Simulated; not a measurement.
## Electronic structure of CH5AlSiZn in real space

Input

```
crystal:
  periodic: [false, false, false]
  atoms:
    - {symbol: C, position_ang: [0.863466, -0.711727, -0.882743]}
    - {symbol: Al, position_ang: [-1.012121, -0.234803, -0.498419]}
    - {symbol: Si, position_ang: [1.726836, 0.344822, 0.430755]}
    - {symbol: Zn, position_ang: [-0.220657, 0.782785, 1.926714]}
    - {symbol: H, position_ang: [1.062845, -1.785498, -0.757896]}
    - {symbol: H, position_ang: [-1.757483, 0.940487, -1.264251]}
    - {symbol: H, position_ang: [1.511324, 1.721954, -0.219202]}
    - {symbol: H, position_ang: [-1.761888, -1.122177, 0.610961]}
    - {symbol: H, position_ang: [1.092216, -0.366381, -1.904509]}
basis:
  gaussian:
    orbitals: def2-TZVPD
hamiltonian:
  xc: {name: PBE0}
output: {forces: true, orbitals: {seedname: orbitals}}
```

Run with:

```sh
dft run input.yaml --threads 2 --pin off --max-ram 4350MiB --events-out events.jsonl --progress --plain --runs-dir runs
```

Geometry: PBE0-D3(BJ)/def2-SVP.

Theory: isolated molecule in a Gaussian basis; Kohn-Sham density functional theory, functional PBE0.

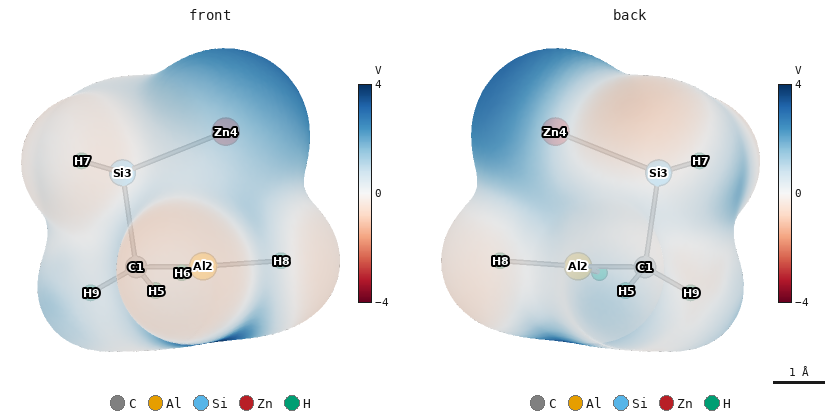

Figure 1. The molecular electrostatic potential painted on the density surface at 0.004 e/bohr³, seen from the front and from behind; red is negative and blue positive.

Where is the surface potential most negative and most positive?

The most negative region (about −0.8 V) lies over H7, the most positive (about +3.7 V) over Al2.

How polar is the molecule by this calculation?

Its dipole moment is 1.58 D.

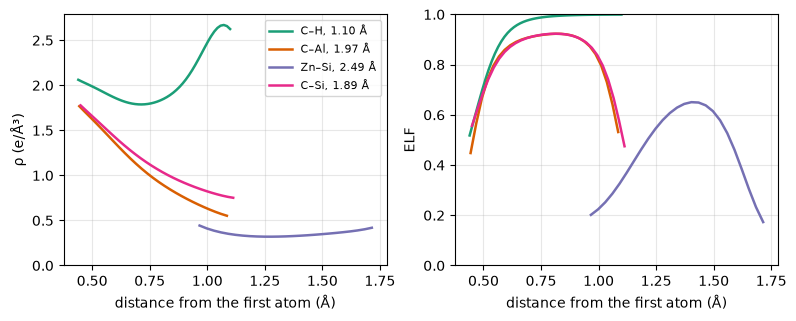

Figure 2. Electron density and electron localisation function along straight lines between neighbouring atoms. The curves leave out the atomic cores.

What can be read from the curves?

C–H (1.10 Å): the density is about 1.9 e/Å³ at the midpoint; the ELF climbs to about 1 towards the hydrogen, as it does in any bond to H (an ordinary covalent bond to hydrogen).
C–Al (1.97 Å): ρ is about 0.65 e/Å³ halfway; the ELF peaks at about 0.90 between the atoms, as expected for a shared but strongly polarised pair.
Zn–Si (2.49 Å): ρ at the midpoint is about 0.32 e/Å³; the ELF peaks at about 0.65 in the valence shell of Si, 1.1 Å from its nucleus, and is about 0.55 at the midpoint.
C–Si (1.89 Å): ρ is about 0.87 e/Å³ halfway; the ELF peaks at about 0.90 between the atoms: localised, covalent bonding.

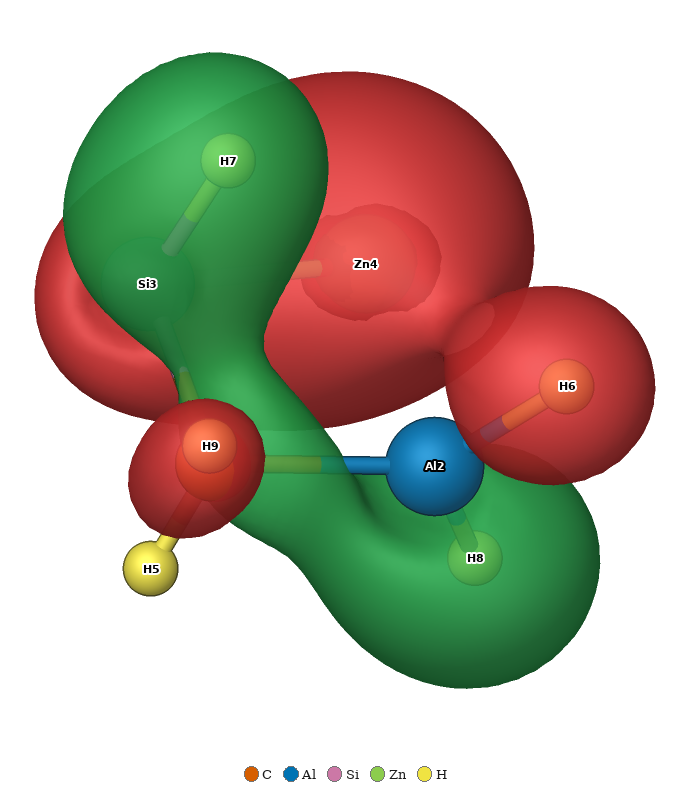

Figure 3. The HOMO−1 at ±0.08 Å⁻³ᐟ² (green and red are the two phases), seen at a tilt.

What is the character of this orbital?

Its weight (Hirshfeld) is mainly on Zn4 (about 35 %), Si3 (about 20 %), Al2 (about 15 %), H8 (about 10 %) and H7 (about 10 %). Its energy is −7.76 eV.

The run behind this (9 atoms in its input) took 13 s of wall time on 2 threads of Intel Xeon Platinum 8259CL (Skylake/Cascade Lake). The host was shared, and the program was a development build.
